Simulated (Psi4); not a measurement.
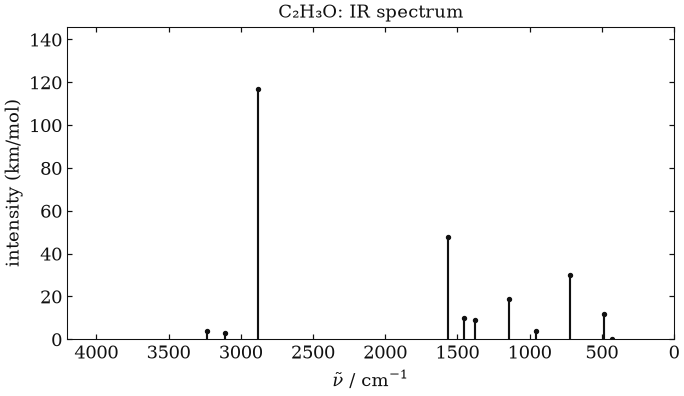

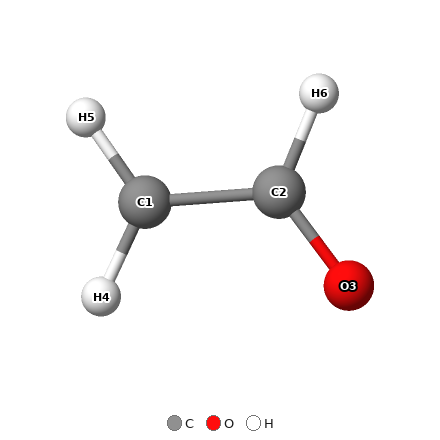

Infrared spectrum of C₂H₃O, SMILES C=C[O], doublet. Unscaled harmonic wavenumbers and double-harmonic intensities, TPSS/def2-SVP in Psi4 1.11, at a geometry relaxed at this level, isolated molecule. Modes within 2 cm⁻¹ of each other count as one line, with their intensities summed.

Which is the highest mode?

3231.0 cm⁻¹ (3.7 km/mol).

Which lines are the most intense?

2879.6 cm⁻¹ (116.8 km/mol), 1567.1 cm⁻¹ (47.9 km/mol) and 723.5 cm⁻¹ (30.1 km/mol).

List the modes.

| cm⁻¹ | km/mol |
| --- | --- |
| 427.3 | 0.1 |
| 487.7 | 11.7 |
| 723.5 | 30.1 |
| 957.7 (×2) | 4.1 |
| 1141.3 | 18.9 |
| 1378.6 | 9.1 |
| 1454.4 | 9.8 |
| 1567.1 | 47.9 |
| 2879.6 | 116.8 |
| 3107.1 | 3.0 |
| 3231.0 | 3.7 |

Caveats: double-zeta basis.

Timing: the Psi4 run behind this (6 atoms in its input) took 7.5 min of wall time on one thread of Intel Xeon Platinum 8488C (Sapphire Rapids). The command was `psi4 -i input.in -o input.out -n 1`. The host was shared, so the time is rough.
